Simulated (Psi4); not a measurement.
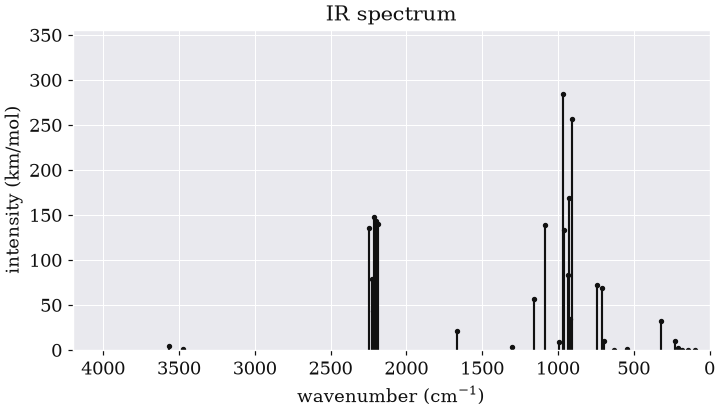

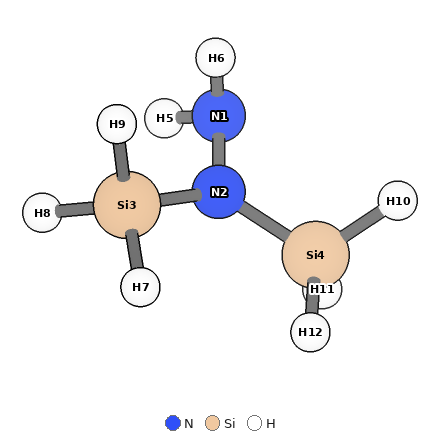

Infrared spectrum of Si₂N₂H₈, SMILES NN([SiH3])[SiH3]. Unscaled harmonic wavenumbers and double-harmonic intensities, PBE0/def2-TZVP (dispersion D4), Psi4 1.11, at a geometry relaxed at this level, isolated molecule.

**Which lines are the most intense?**

966.5 cm⁻¹ (284.7 km/mol), 905.2 cm⁻¹ (256.8 km/mol) and 928.6 cm⁻¹ (168.4 km/mol).

**Which is the highest mode?**

3565.5 cm⁻¹ (3.8 km/mol).

**List the modes.**

```tsv
cm⁻¹	km/mol
98.7	0.3
139.6	0.3
183.6	0.2
207.8	1.7
230.2	9.6
318.5	32.3
545.3	0.7
631.5	0.3
696.7	10.0
706.7	68.7
739.3	72.5
905.2	256.8
920.3	33.9
928.6	168.4
931.9	83.7
957.4	133.1
966.5	284.7
994.0	8.5
1082.7	138.2
1157.8	56.7
1299.9	3.3
1662.8	20.6
2189.4	139.5
2198.5	143.4
2216.2	148.1
2221.1	43.6
2224.4	78.6
2245.5	135.6
3476.1	1.0
3565.5	3.8
```
